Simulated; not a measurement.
System: CeCr2Si2C, space group P1 (No. 1), 6 atoms in the cell, a distorted cell.

```cif
data_structure
_symmetry_space_group_name_H-M 'P 1'
_symmetry_Int_Tables_number 1
_cell_length_a 4.0281
_cell_length_b 3.7505
_cell_length_c 5.3005
_cell_angle_alpha 94.029
_cell_angle_beta 90.837
_cell_angle_gamma 88.316
_cell_volume 79.84
loop_
_atom_site_label
_atom_site_type_symbol
_atom_site_fract_x
_atom_site_fract_y
_atom_site_fract_z
_atom_site_occupancy
Ce1 Ce 0.99511 0.02088 0.00800 1
Si1 Si 0.55641 0.49228 0.21963 1
Si2 Si 0.48102 0.51346 0.77583 1
Cr1 Cr 0.99945 0.49192 0.49373 1
Cr2 Cr 0.46305 0.01214 0.53540 1
C1 C 0.98238 0.00561 0.52316 1
```

Method: DFT with r2SCAN, PAW plane waves, spin-polarised, 5×5×4 k mesh, Fermi-Dirac smearing of 0.1 eV.

What will the density of states look like?

It is a metal. The density of states at the Fermi level is about 4.9 per eV and cell (mean within 0.25 eV), or 0.81 per atom. By projected weight, the states within 0.3 eV of the Fermi level are Cr (50 %) and Ce (40 %). At the Fermi level spin up gives about 2.1 and spin down about 2.8 states per eV, a polarisation (up − down)/(up + down) of about −0.1. The two spin channels differ: the cell has a net moment of 2.4 μB, with spin up in the majority.

The run may have settled in a state above the lowest, so this need not be the ground state. The cell is at 16 GPa in this functional.

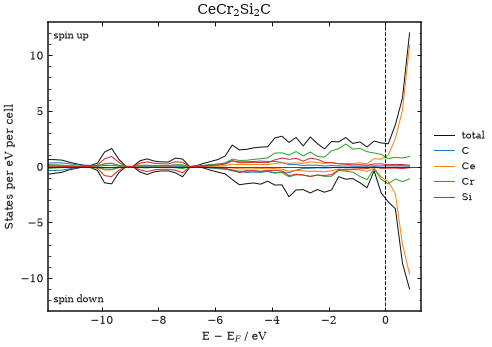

Density of states. Energies are counted from the Fermi level. The partial curves are projected on Löwdin-orthogonalised atomic shells. Spin-down states are drawn negative.

Run time: the run behind this (6 atoms in its input) needed 6.4 min on one thread (processor not recorded). The program was a development build.
